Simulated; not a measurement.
# TiTe2 monolayer (2H) under biaxial strain in the plane of the sheet

Wanted: the shifts of the zone-centre modes of TiTe2 monolayer (2H) with strain.

Method: DFT PBE, scalar-relativistic, plane waves, PAW; PAW set soft_1.

## (1) The starting structure

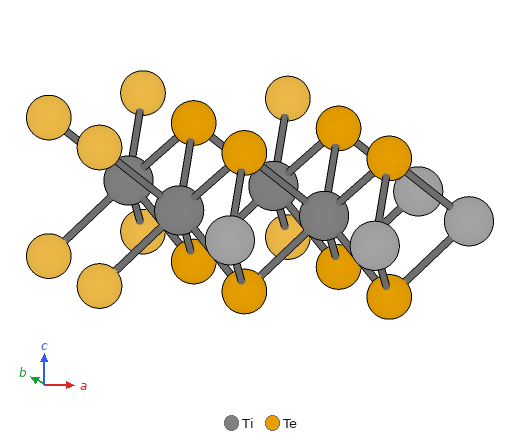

The cell as given, slightly off an axis (titanium grey, tellurium orange). 2×2×1 cells are drawn. Some periodic images of atoms are drawn too.

The cell holds 3 atoms: 1 Ti and 2 Te. Its edges and angles: a = 3.730 Å, b = 3.730 Å, c = 31.000 Å, α = 90.0°, β = 90.0°, γ = 120.0°. Vacuum lies along c. The height across the vacuum is the one that the program set for its solve, not the one typed.

## (2) Bringing the structure to rest

The cell and atoms are relaxed, since residual forces and stress would shift the frequencies. The program lengthens the typed cell of 20.0 Å along the normal to 31.0 Å, as its cut-off of the electrostatics needs, and moves no atom.

File input.yaml:

```yaml
crystal:
  lattice:
    - [3.73, 0.0, 0.0]
    - [-1.865, 3.23027, 0.0]
    - [0.0, 0.0, 20.0]
  atoms:
    - { symbol: Ti, position: [0.333333, 0.666667, 0.5] }
    - { symbol: Te, position: [0.666667, 0.333333, 0.59] }
    - { symbol: Te, position: [0.666667, 0.333333, 0.41] }
  periodic: [true, true, false]
kpoints:
  mp_grid: { grid: [12, 12, 1] }
hamiltonian:
  xc: pbe
  pseudopotentials: { kind: paw, paw: { folder: soft_1 } }
scf:
  occupations: { method: gaussian, width: 0.01 }
output:
  forces: true
  stress: true
  eigenvalues: true
  write_density: true
  write_potential: true
  elf: true
  volumetric_format: npy
relax:
  adjacent_minimum: "off"
  f_tol: 0.005
  max_steps: 80
  cell: { stress_2d_tol: 0.02 }
```

Launch:

```console
> dft run input.yaml --threads 4 --pin off --max-ram 16384MiB --backend cpu --events-out ev --progress --plain --runs-dir out
```

Numbers of over 12 decimals in the logs are rounded to 6 here.

The log of the run:

```text
Warning: crystal.periodic: the lattice vector that does not repeat stood 0.000° off the slab's normal, 20.000 Å along it as the deck builds it. The run solves the slab on a vector along the normal, 31.000 Å long, with every atom where it was (on the deck's vector they left 16.40 Å outside them, and the widest stretch free of ions among them is 1.80 Å). A fractional position that the run reports is one of the run's ce [...]
Warning: the atoms were moved onto the symmetric positions of the space group found under crystal.symmetry.tolerance 1.0e-5 (fractional; no operation is sought that the atoms, as they stand in a round, miss by more than twice it, and no atom is moved by as much as it), and the run uses the moved positions. Before a round's move an operation carried an atom to 4.97e-6 Å from where it should land, the largest such dist [...]
crystal.periodic: the lattice vector that does not repeat stood 0.000° off the slab's normal, 20.000 Å along it as the deck builds it. The run solves the slab on a vector along the normal, 31.000 Å long, with every atom where it was (on the deck's vector they left 16.40 Å outside them, and the widest stretch free of ions among them is 1.80 Å). A fractional position that the run reports is one of the run's cell, which [...]
Engine: dft, aarch64-unknown-linux-gnu
Pseudopotentials: kind: paw
Pseudopotential: Ti, paw, valence charge 12, recommended cutoff 420 eV (normal), soft_1/Ti.paw
Pseudopotential: Te, paw, valence charge 16, recommended cutoff 420 eV (normal), soft_1/Te.paw
Functional definition: PBE
  parameter kappa = 0.804
  parameter beta = 0.066725
  exchange = pbe_x(kappa = kappa, mu = beta*pi^2/3)
  correlation = pbe_c(beta = beta)
Crystal: 3 atoms, lattice volume = 373.516 Å³
Basis set: ecut = 420 eV, 7363 PW (Γ), exchange–correlation on 50×50×432 points (8 copies of the dense FFT grid, shifted against one another)
Bands: 27, of which v1, the nominal top of the filled ones, is band 22 counted from 1 (21 counted from 0)
Symmetry: 12 space group operations
Space group: P-6m2 (ITA 187), of the structure as read, at distance tolerance 7.2e-5 Å
k-points: 19 of 144 (time reversal used)
Non-local potential: Ti, projectors of the file, l = 0: 3, l = 1: 2, l = 2: 3, l = 3: 1
Non-local potential: Te, projectors of the file, l = 0: 2, l = 1: 2, l = 2: 2, l = 3: 1
PAW form: soft (Blöchl's): semilocal exchange-correlation on the pseudo side does not see the compensation charge
PAW one-centre angular grid: Ti, 590 points (default); XC on 64 Gauss nodes
PAW one-centre angular grid: Te, 590 points (default); XC on 64 Gauss nodes
Initial density: superposition of atomic densities (neutral atoms: chi_scale 0, normalization atom)
Initial wavefunctions: pseudopotential atomic-orbital guess
Functional: x = pbe(κ = 0.804, μ = 0.219515), c = pbe(β = 0.066725)
iter 1 solved again at ethr=3.07e-3 eV; its pass at ethr=3.10e-3 eV (dr2=1.35e0 eV) is discarded
SCF iter   1: F=—  HF=-16461.809684 eV  |F-HF|=—  |Δ(HF+E_count)|=         —  Δρ=1.45e-2  dr2=1.35e0  ethr=3.07e-3  ⟨swp⟩=1.5  Hψ=4467  notcnv=0
preconditioner: auto → Resta (q_TF=auto, 1.910 Å⁻¹)  ε∞=2.6  [insulator: Δε(μ)=0.100 eV  Ē_g=6.148 eV  σ=0.010 eV  W_gap=1.00  n_scr=18 (ndim 8)  ℏωp=7.7 eV  f_vac=0.744  D(μ)=0.00/eV (n_scr^D=0)  ε∞_Penn≈2.6  vacuum switching on, ρ_ref=2.7e-3 e/Å³]
SCF iter   2: F=—  HF=-16461.577621 eV  |F-HF|=—  |Δ(HF+E_count)|=   2.32e-1  Δρ=9.00e-3  dr2=3.73e-1  ethr=3.07e-3  ⟨swp⟩=3.2  Hψ=937  notcnv=0
SCF iter   3: F=—  HF=-16461.677371 eV  |F-HF|=—  |Δ(HF+E_count)|=   9.98e-2  Δρ=1.37e-2  dr2=1.60e0  ethr=8.48e-4  ⟨swp⟩=4.0  Hψ=1067  notcnv=0  defer=9  recentre
SCF iter   4: F=—  HF=-16461.547287 eV  |F-HF|=—  |Δ(HF+E_count)|=   1.30e-1  Δρ=3.25e-3  dr2=7.68e-2  ethr=8.48e-4  ⟨swp⟩=3.6  Hψ=871  notcnv=0  defer=19
SCF iter   5: F=—  HF=-16461.543448 eV  |F-HF|=—  |Δ(HF+E_count)|=   3.84e-3  Δρ=4.27e-4  dr2=9.26e-4  ethr=1.74e-4  ⟨swp⟩=2.9  Hψ=801  notcnv=0  defer=19
SCF iter   6: F=—  HF=-16461.543678 eV  |F-HF|=—  |Δ(HF+E_count)|=   2.30e-4  Δρ=1.70e-4  dr2=1.01e-4  ethr=2.10e-6  ⟨swp⟩=3.6  Hψ=1127  notcnv=0  defer=19
SCF iter   7: F=—  HF=-16461.543717 eV  |F-HF|=—  |Δ(HF+E_count)|=   3.85e-5  Δρ=4.57e-5  dr2=8.20e-6  ethr=2.30e-7  ⟨swp⟩=3.2  Hψ=838  notcnv=0  defer=19
SCF iter   8: F=—  HF=-16461.543762 eV  |F-HF|=—  |Δ(HF+E_count)|=   4.51e-5  Δρ=1.56e-5  dr2=1.50e-6  ethr=1.86e-8  ⟨swp⟩=3.1  Hψ=1057  notcnv=0  defer=19
iter 9 did not close the SCF: its close was put off until two iterations running show no level that it waits for move by more than its bar (scf_convergence_deferred on its scf_iter line)
SCF iter   9: F=-16461.543762 eV  HF=-16461.543762 eV  |F-HF|=3.31e-8  |Δ(HF+E_count)|=   1.63e-8  Δρ=2.83e-6  dr2=4.89e-8  ethr=2.27e-10  ⟨swp⟩=23.2  Hψ=5773  notcnv=0
iter 10 did not close the SCF: its close was put off until two iterations running show no level that it waits for move by more than its bar (scf_convergence_deferred on its scf_iter line)
SCF iter  10: F=-16461.543762 eV  HF=-16461.543762 eV  |F-HF|=1.35e-10  |Δ(HF+E_count)|=  6.11e-10  Δρ=5.79e-7  dr2=1.61e-9  ethr=1.11e-10  ⟨swp⟩=9.6  Hψ=3523  notcnv=0
SCF iter  11: F=-16461.543762 eV  HF=-16461.543762 eV  |F-HF|=1.02e-10  |Δ(HF+E_count)|=  6.44e-10  Δρ=1.76e-7  dr2=2.16e-10  ethr=3.66e-12  ⟨swp⟩=8.4  Hψ=3318  notcnv=0
SCF 1 converged in 11 iterations: F = -16461.543762 eV  dr2 = 2.16e-10
  greatest PAW one-centre occupation: 0.999 electrons in one spin orbital (limit 2), on the Ti atom at site 0 (counted from 0), in its partial waves of l = 0
relax step   1: F+E_penalty+E_count = -16461.54376188 eV  Δ(F+E_penalty+E_count) = +0.000e0 eV  max|allowed force component| = 8.763e-2 eV/Å  Δτ_max = 0.0000 Å  P = +0.238 N/m  Ω = 373.516 Å³  fix = [c, alpha, beta]  reactions: c +0.000 N/m  (11 SCF iters, dr2 threshold 1.00e-7 eV, accepted)
Crystal: 3 atoms, lattice volume = 377.845 Å³
Basis set: ecut = 420 eV, 7423 PW (Γ), exchange–correlation on 50×50×432 points (8 copies of the dense FFT grid, shifted against one another)
Initial density: handed on by an earlier stage of this run
Initial wavefunctions: those handed on with the density
iter 1 solved again at ethr=5.36e-6 eV; its pass at ethr=3.10e-3 eV (dr2=2.36e-3 eV) is discarded
SCF iter   1: F=—  HF=-16461.541506 eV  |F-HF|=—  |Δ(HF+E_count)|=         —  Δρ=8.14e-4  dr2=2.34e-3  ethr=5.36e-6  ⟨swp⟩=3.4  Hψ=4175  notcnv=0
[...]
SCF iter   3: F=—  HF=-16461.545579 eV  |F-HF|=—  |Δ(HF+E_count)|=   6.04e-4  Δρ=3.38e-4  dr2=4.71e-4  ethr=4.14e-6  ⟨swp⟩=3.4  Hψ=934  notcnv=0
SCF iter   4: F=—  HF=-16461.545547 eV  |F-HF|=—  |Δ(HF+E_count)|=   3.24e-5  Δρ=1.42e-4  dr2=5.31e-5  ethr=1.07e-6  ⟨swp⟩=2.0  Hψ=599  notcnv=0
SCF iter   5: F=—  HF=-16461.545545 eV  |F-HF|=—  |Δ(HF+E_count)|=   2.24e-6  Δρ=1.73e-5  dr2=1.47e-6  ethr=1.21e-7  ⟨swp⟩=3.2  Hψ=821  notcnv=0
SCF iter   6: F=—  HF=-16461.545604 eV  |F-HF|=—  |Δ(HF+E_count)|=   5.92e-5  Δρ=4.39e-6  dr2=1.42e-7  ethr=3.34e-9  ⟨swp⟩=3.3  Hψ=992  notcnv=0
SCF iter   7: F=—  HF=-16461.545604 eV  |F-HF|=—  |Δ(HF+E_count)|=   2.56e-8  Δρ=1.28e-6  dr2=9.28e-9  ethr=3.23e-10  ⟨swp⟩=2.9  Hψ=793  notcnv=0
SCF iter   8: F=—  HF=-16461.545604 eV  |F-HF|=—  |Δ(HF+E_count)|=   3.62e-9  Δρ=2.56e-7  dr2=3.93e-10  ethr=2.11e-11  ⟨swp⟩=3.5  Hψ=1036  notcnv=0
SCF iter   9: F=—  HF=-16461.545604 eV  |F-HF|=—  |Δ(HF+E_count)|=  6.77e-10  Δρ=6.06e-8  dr2=1.81e-11  ethr=1.00e-12  ⟨swp⟩=3.7  Hψ=1094  notcnv=0
SCF iter  10: F=-16461.545604 eV  HF=-16461.545604 eV  |F-HF|=8.37e-11  |Δ(HF+E_count)|=  2.18e-11  Δρ=1.93e-8  dr2=2.46e-12  ethr=1.00e-12  ⟨swp⟩=11.1  Hψ=3361  notcnv=0
SCF 3 converged in 10 iterations: F = -16461.545604 eV  dr2 = 2.46e-12
relax step   3: F+E_penalty+E_count = -16461.54560384 eV  Δ(F+E_penalty+E_count) = -1.842e-3 eV  max|allowed force component| = 1.332e-2 eV/Å  Δτ_max = 0.0137 Å  P = +0.120 N/m  Ω = 376.089 Å³  energy of the carried Pulay correction = -1.026e-4 eV  fix = [c, alpha, beta]  reactions: c +0.000 N/m  (10 SCF iters, accepted)
[...]
relax step   4: F+E_penalty+E_count = -16461.54568090 eV  Δ(F+E_penalty+E_count) = -7.706e-5 eV  max|allowed force component| = 4.190e-3 eV/Å  Δτ_max = 0.0001 Å  P = +0.050 N/m  Ω = 376.661 Å³  energy of the carried Pulay correction = -1.252e-4 eV  fix = [c, alpha, beta]  reactions: c +0.000 N/m  (6 SCF iters, dr2 threshold 1.96e-8 eV, accepted)
[...]
relax step   5: F+E_penalty+E_count = -16461.54568626 eV  Δ(F+E_penalty+E_count) = -5.360e-6 eV  max|allowed force component| = 1.114e-4 eV/Å  Δτ_max = 0.0002 Å  P = +0.003 N/m  Ω = 377.076 Å³  energy of the carried Pulay correction = -1.416e-4 eV  fix = [c, alpha, beta]  reactions: c +0.000 N/m  (6 SCF iters, dr2 threshold 3.45e-9 eV, accepted)
Basis set: ecut = 420 eV, 7399 PW (Γ), exchange–correlation on 54×54×432 points (8 copies of the dense FFT grid, shifted against one another)
Initial wavefunctions: pseudopotential atomic-orbital guess (no wavefunctions were taken with the density)
iter 1 solved again at ethr=6.85e-7 eV; its pass at ethr=3.10e-3 eV (dr2=3.01e-4 eV) is discarded
SCF iter   1: F=—  HF=-16461.545528 eV  |F-HF|=—  |Δ(HF+E_count)|=         —  Δρ=1.80e-5  dr2=4.60e-8  ethr=6.85e-7  ⟨swp⟩=6.5  Hψ=5613  notcnv=0
eigensolver tolerance schedule: the retry pair's looser diagonalisation over-reported the residual by 6550.37 of it (diagonalisation noise at an unbounded share of the residual, at the tolerance the schedule requests for it); recorded, not acted on — ethr = c·dr2/N_el stays at c = 1.0e-1
preconditioner: auto → Resta (q_TF=auto, 1.907 Å⁻¹)  ε∞=2.6  [insulator: Δε(μ)=0.181 eV  Ē_g=6.040 eV  σ=0.010 eV  W_gap=1.00  n_scr=18 (ndim 8)  ℏωp=7.6 eV  f_vac=0.750  D(μ)=0.00/eV (n_scr^D=0)  ε∞_Penn≈2.6  vacuum switching on, ρ_ref=2.6e-3 e/Å³]
SCF iter   2: F=—  HF=-16461.545736 eV  |F-HF|=—  |Δ(HF+E_count)|=   2.09e-4  Δρ=9.25e-6  dr2=4.08e-8  ethr=1.05e-10  ⟨swp⟩=5.2  Hψ=1649  notcnv=0
SCF iter   3: F=—  HF=-16461.545801 eV  |F-HF|=—  |Δ(HF+E_count)|=   6.44e-5  Δρ=6.74e-6  dr2=2.62e-7  ethr=9.28e-11  ⟨swp⟩=3.3  Hψ=1062  notcnv=0  recentre
SCF iter   4: F=—  HF=-16461.545826 eV  |F-HF|=—  |Δ(HF+E_count)|=   2.53e-5  Δρ=5.13e-7  dr2=1.68e-9  ethr=9.28e-11  ⟨swp⟩=3.6  Hψ=912  notcnv=0
SCF iter   5: F=—  HF=-16461.545826 eV  |F-HF|=—  |Δ(HF+E_count)|=   1.09e-7  Δρ=3.93e-7  dr2=1.47e-10  ethr=3.82e-12  ⟨swp⟩=3.3  Hψ=870  notcnv=0
SCF iter   6: F=—  HF=-16461.545827 eV  |F-HF|=—  |Δ(HF+E_count)|=   9.56e-7  Δρ=5.48e-8  dr2=1.72e-11  ethr=1.00e-12  ⟨swp⟩=3.5  Hψ=839  notcnv=0
SCF iter   7: F=—  HF=-16461.545827 eV  |F-HF|=—  |Δ(HF+E_count)|=   1.51e-8  Δρ=2.55e-8  dr2=2.71e-12  ethr=1.00e-12  ⟨swp⟩=1.7  Hψ=584  notcnv=0
SCF iter   8: F=-16461.545827 eV  HF=-16461.545827 eV  |F-HF|=1.04e-9  |Δ(HF+E_count)|=   1.61e-8  Δρ=5.35e-9  dr2=2.09e-13  ethr=1.00e-12  ⟨swp⟩=10.7  Hψ=3007  notcnv=0
SCF 6 converged in 8 iterations: F = -16461.545827 eV  dr2 = 2.09e-13
relax step   6: F+E_penalty+E_count = -16461.54582707 eV  Δ(F+E_penalty+E_count) = -1.408e-4 eV  max|allowed force component| = 1.503e-4 eV/Å  Δτ_max = 0.0000 Å  P = +0.003 N/m  Ω = 377.076 Å³  fix = [c, alpha, beta]  reactions: c +0.000 N/m  stress off target by 2.58e-3 N/m on what of the cell is left free  SCF on the basis re-selected at this cell (its energy is not comparable with the rows above)  (8 SCF iters)
basis re-selected at this cell: Δ(F+E_penalty+E_count) = -1.408e-4 eV, ΔP = -0.001 N/m vs the last step (what re-selecting the basis moved, of the pressure what is left beyond the Pulay correction that the steps carried, after the strain that the cell walked since its last selection, with what the two solves' SCF thresholds leave and, on support functions, any second-order correction that the steps lacked; it is no measure of the basis error at this ecutwfc). The dense FFT grid was sized anew with the basis: this SCF ran on 27×27×216 points, the steps before it on 25×25×216, so part of this shift can come from that change (see relax.cell in the input reference). [rest of the remark cut]
SCF converged after 8 iterations
Free energy (F): -16461.545827 eV
Harris-Foulkes:  -16461.545827 eV  (|F-HF|=1.04e-9)
Internal energy: -16461.545827 eV  (E = F + TS)
E sigma→0 (E₀):  -16461.545827 eV
Fermi energy:    -5.220425 eV
--- Per-component energies (eV) ---
  E_band       = -1331.109488
  E_kinetic    = 623.632098
  E_local      = -89159.258727  (includes V_loc(G=0)·N_el)
  E_nonlocal   = 193.558291
  E_hartree    = 44163.325717
  E_xc         = -360.121189
  E_vxc        = -348.017971  (∫ρ·V_xc dr)
  E_paw        = -10385.841725  (= ΣΔE_a)
  E_vpaw       = -967.674705  (= ΣTr[D̂ρ^β])
  E_aug_tail   = 0.000107  (compensation charges beyond the density's cutoff)
  E_ewald      = 38463.159601
  E_smearing   = -0.000000  (= −TS)
  E_closure    = -0.000000  (closes the sum)
  Σ components = -16461.545827   (vs F -16461.545827, Δ=0.00e0)
--- Forces (eV/Å), atoms counted from 1 ---
  atom   1  Ti    -0.00000000     0.00000000    -0.00000000
  atom   2  Te    -0.00000000     0.00000000    -0.00015032
  atom   3  Te    -0.00000000     0.00000000     0.00015032
  max |Σ_I F_I| component: 3.93e-17 eV/Å
--- 2D stress c σ (N/m, compression-positive) ---
        0.002580      -0.000000       0.000000
        0.000000       0.002580       0.000000
        0.000000       0.000000       0.000000
  P = ½ c Tr σ = 0.0026 N/m
--- Band table (eV; the first three rows and the last of 19) ---
  k-point 0: bands = [... 18 lower, -6.0413, -6.0413, -5.3108, -5.3108, -4.4280, -2.5081, -2.5081, -2.3710, ... 1 higher]
  k-point 1: bands = [... 18 lower, -6.2922, -6.0108, -5.4226, -5.4112, -4.4597, -2.7867, -2.7082, -2.5151, ... 1 higher]
  k-point 2: bands = [... 18 lower, -6.5200, -5.9289, -5.7232, -5.6953, -4.5955, -3.1624, -3.0941, -2.8494, ... 1 higher]
  k-point 18: bands = [... 18 lower, -8.4434, -7.6613, -7.6444, -5.9872, -4.4778, -3.7774, -3.0212, -2.9914, ... 1 higher]
--- Relaxed structure (5 steps of the walk, 4 accepted, 1 SCFs on fresh bases) ---
  F+E_penalty+E_count = -16461.54582707 eV   max|allowed force component| = 1.503e-4 eV/Å   (the final SCF, on the basis selected at the relaxed cell)
  cell:  # Å, volume = 377.0762 Å³
    - [3.747731, 0, 0]
    - [-1.873865, 3.245630, 0]
    - [0, 0, 31.0]
  atoms:
    - { symbol: Ti, position: [0.333333, 0.666667, 0.322581] }
    - { symbol: Te, position: [0.666667, 0.333333, 0.380202] }
    - { symbol: Te, position: [0.666667, 0.333333, 0.264960] }
```

Wall time 38 s (4 threads of Arm Neoverse V1, shared host); peak memory 0.73 GiB; 2.5 min of CPU time.

Step by step:

```
step  energy less that of the first step (eV)  largest force component (eV/Å)  volume (Å³)
   1                                   0.0000                          0.0876       373.52
   2                                   0.0024                          0.2120       377.85
   3                                  -0.0018                          0.0133       376.09
   4                                  -0.0019                          0.0042       376.66
   5                                  -0.0019                          0.0001       377.08
  6*                                  -0.0021                          0.0001       377.08
```

Relaxation steps marked * repeat the geometry before them on a plane-wave basis chosen anew for their cell, so energy and pressure can jump there. Relaxation step 2 was tried and not accepted.

Forces are held to the 12 operations that the run works with; a distortion that breaks them can't arise in this run.

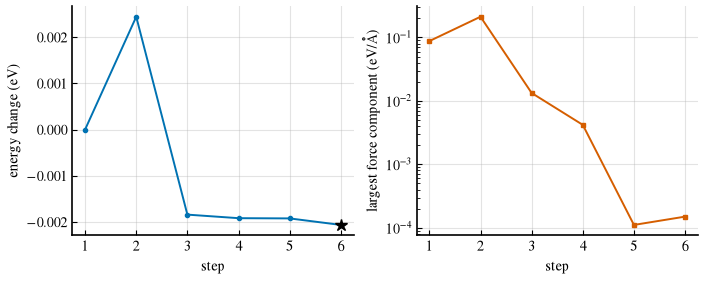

Energy and largest force along the relaxation. Stars mark steps on a basis chosen anew.

```
cell as run  before  after  change
      a (Å)   3.730  3.748  +0.5 %
      b (Å)   3.730  3.748  +0.5 %
```

The atoms that moved most (Å, along periodic axes as changes of fractional coordinates times the final cell, across vacuum about the mean position):

```
atom     dx     dy      dz  length
 Te2  0.000  0.000  -0.014   0.014
 Te3  0.000  0.000   0.014   0.014
```

Final coordinates:

```xyz
3
Lattice="3.7477 0.0000 0.0000 -1.8739 3.2456 0.0000 0.0000 0.0000 31.0000" Properties=species:S:1:pos:R:3
Ti    0.0000    2.1638   10.0000
Te    1.8739    1.0819   11.7863
Te    1.8739    1.0819    8.2137
```

This step gave:

```
gap on the k-mesh : 0.1814 eV
area per atom     : 4.055 Å²
```

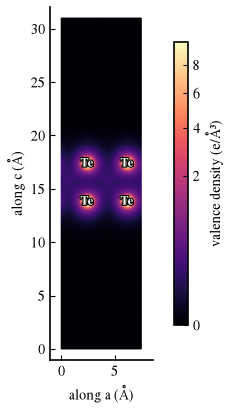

Valence density in the ac plane at fractional y = 0.333, with atoms of Te within 0.2 Å of it. It is the smooth field of the valence electrons, not physical close to the nuclei. The colour scale is stretched toward low values.

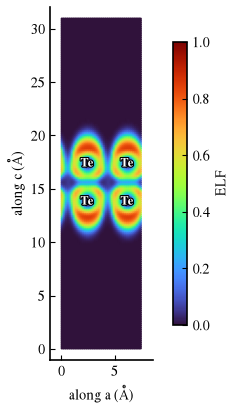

ELF in the ac plane at fractional y = 0.333, with atoms of Te within 0.2 Å of it. It is the smooth field of the valence electrons, not physical close to the nuclei.

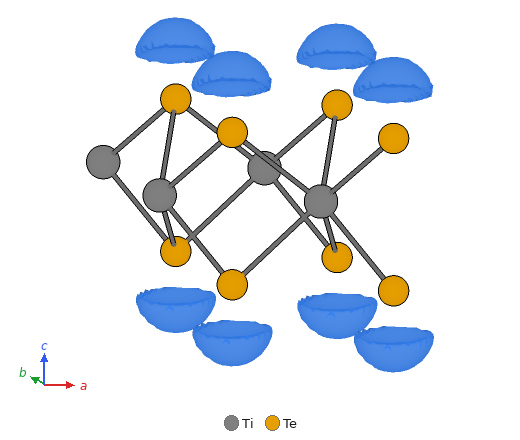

Surface of ELF = 0.77. 2×2×1 cells are drawn.

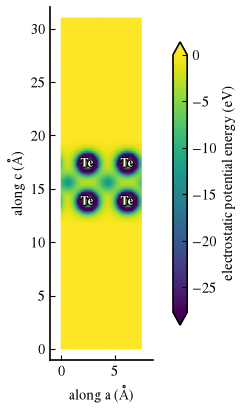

Electrostatic potential energy in the ac plane at fractional y = 0.333, with atoms of Te within 0.2 Å of it. With pseudopotentials it is smooth inside the atoms' cores, unlike the true potential.

(Continued in part 2 of 3.)

[Logs are printed without paths, hosts, clocks, repeated set-up lines and the standing remarks that a program may print on its own settings, such as how far it seeks lower states.]

[Hosts, paths, dates, database ids (printed as entryN), source tags and the programs' standing remarks are cut or masked in the printed files.]
